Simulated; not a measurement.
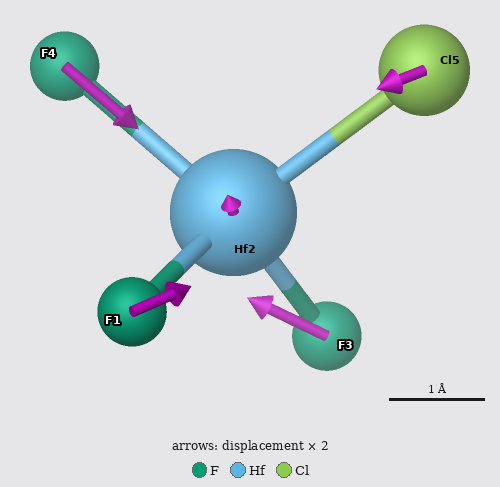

A relaxation of HfClF3 (coarse preliminary run). The starting structure is drawn; purple arrows show the displacements, 2 times their true length. The two geometries are superimposed by the best rigid fit.

The picture is a ball-and-stick view, seen at a tilt.

The start comes from a force field.

All numbers below come from RKS PBE-D4/def2-SVP. (force threshold 0.03 eV/Å; at most 200 steps)

**What happened in the run?**

After 5 geometry steps the energy has fallen by 100.7 kcal/mol. Largest force component: 4.4 eV/Å at the start, 0.018 eV/Å at the end. The atom that moves furthest after the best rigid fit is F4 (0.53 Å). By element the largest moves are F 0.53 Å, Cl 0.30 Å, Hf 0.12 Å. Among the contacts that change: Hf2–F4 2.432 → 1.910 Å, F1–Hf2 2.268 → 1.910 Å, Hf2–Cl5 2.626 → 2.357 Å, Hf2–F3 2.152 → 1.910 Å. Among the angles between lasting bonds that change: F3–Hf2–F4 125.8° → 108.9°, F1–Hf2–F4 96.5° → 109.0°, F3–Hf2–Cl5 99.9° → 110.0°.

Cost: a run of the calculation behind this (5 atoms in its input) took 5.5 s on 4 threads of Arm Neoverse V2. The command was `dft run in.yaml --threads 4 --pin off --events-out ev --progress --plain --max-ram 10444MiB`. The host was shared, so the time is rough. The program was a development build.
